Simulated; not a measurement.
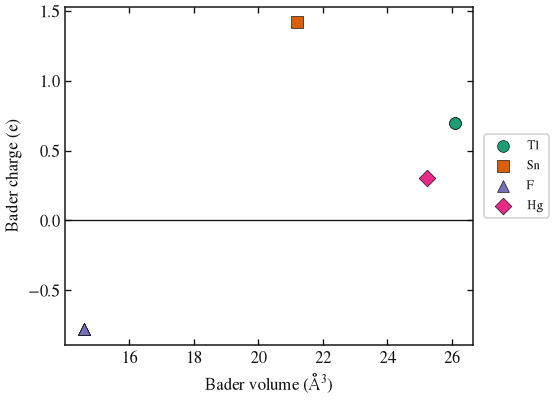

Bader charges of the atoms (positive: electrons lost), against the volumes of their basins.

System: Tl2SnHgF4, space group I-42m (No. 121), 8 atoms in the cell, a structure borrowed from another compound; a = 5.92 Å, b = 5.92 Å, c = 5.92 Å, α = 105.45°, β = 105.45°, γ = 117.85°.

Level of theory: DFT with PBE, PAW plane waves, no spin polarisation, 7×7×7 k mesh, 420 eV cutoff, Fermi-Dirac smearing of 0.1 eV.

Which way does charge flow, and how much?

Answer. The Bader charges are Sn +1.42 e, Tl +0.70 e, Hg +0.30 e and F −0.78 e. Summed over the cell, Sn gives up most (1.4 e) and F takes most (3.1 e).

Which atoms take the most room?

Answer. Tl has the largest basins, 26.1 Å³ on average, and F the smallest, 14.6 Å³.

The structure was built from a prototype or by substitution, so it need not be a known phase. The atoms aren't at rest in this cell (largest force 1.2 eV/Å), so the relaxed material can differ. The cell is at 5 GPa in this functional. Spin-orbit coupling is left out, which matters for Tl and Hg.

Run time: the run behind this (8 atoms in its input) needed 83 s of wall time on one thread (processor not recorded). The program was a development build.
